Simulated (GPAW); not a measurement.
# What passes: Cu chain with one atom pushed 0.3 Å aside at constant bond length

The transmission of a Cu chain with one atom pushed 0.3 Å aside at constant bond length, at zero bias (PBE in GPAW, DZP basis). The grey steps count the channels that the perfect lead has open at each energy, the most that could pass. The atoms stand where they were built, without relaxation. Both spins are treated alike.

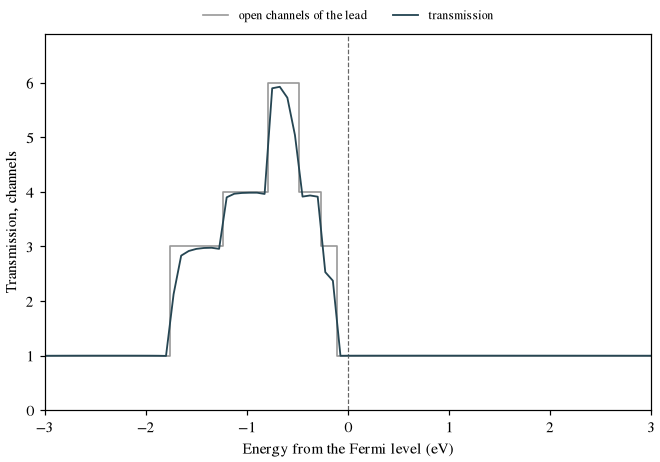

At the Fermi level the lead offers one channel for each spin, of which 0.997 gets through. That makes a conductance of 0.997 G₀ (G₀ = 2e²/h) at low temperature; averaged over the energies that count at 500 K it is 1.10 G₀. From −0.1 to 3.0 eV over 95 % of what the lead offers passes. The leads are straight, evenly spaced chains, which a free chain of such atoms needn't be. Between the leads the chain isn't straight: an atom stands 0.3 Å off the axis.

Values given without a source come from calculations.

Run time: 32 s on 1 thread of Intel Xeon Platinum 8375C at 2.90GHz (Ice Lake), shared host (GPAW, transmission, PBE, LCAO, Cu, 11 atoms, k-mesh 1×1×3, basis dzp, transverse mesh 1×1).
